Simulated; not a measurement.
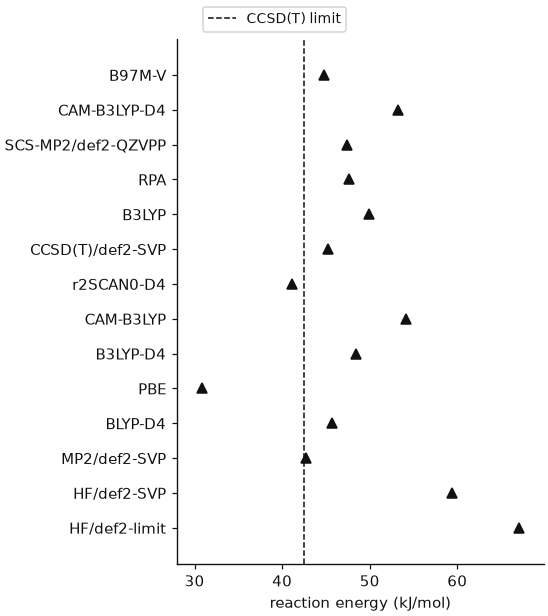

Electronic reaction energy of Si₂H₄O ([SiH]O[SiH3]) [singlet] + CH₅BS (CBS) → CH₇BSSi (CBS[SiH3]) + SiH₂O (O[SiH]) [singlet] (SMILES in brackets) at several levels (functionals in def2-TZVPP unless a basis is named), isolated molecules at PBE0-D4 triple-zeta geometries, minima by their frequencies, no zero-point or thermal terms. The line is frozen-core CCSD(T) at the basis limit (MP2 extrapolated from triple and quadruple zeta, plus CCSD(T) less MP2 in a smaller set). RPA holds a correlation term that converges slowly with the basis, so part of the distance to the limit is basis error. No dispersion term is added to B3LYP, CAM-B3LYP and PBE. The distance of SCS-MP2/def2-QZVPP, CCSD(T)/def2-SVP, MP2/def2-SVP and HF/def2-SVP to the limit includes basis error.

**What range do the values span, the line included?**

From 30.9 kJ/mol (PBE) to 67.0 kJ/mol (HF/def2-limit).

**Give the values.**

```
             level  kJ/mol  less CCSD(T) limit
            B97M-V    44.8                 2.3
      CAM-B3LYP-D4    53.2                10.7
SCS-MP2/def2-QZVPP    47.4                 4.9
               RPA    47.7                 5.2
             B3LYP    50.0                 7.5
  CCSD(T)/def2-SVP    45.2                 2.7
        r2SCAN0-D4    41.1                −1.4
         CAM-B3LYP    54.2                11.7
          B3LYP-D4    48.4                 5.9
               PBE    30.9               −11.6
           BLYP-D4    45.6                 3.2
      MP2/def2-SVP    42.7                 0.2
       HF/def2-SVP    59.4                16.9
     HF/def2-limit    67.0                24.5
     CCSD(T) limit    42.5                 0.0
```

Known limits of this run: one conformer of each flexible molecule.
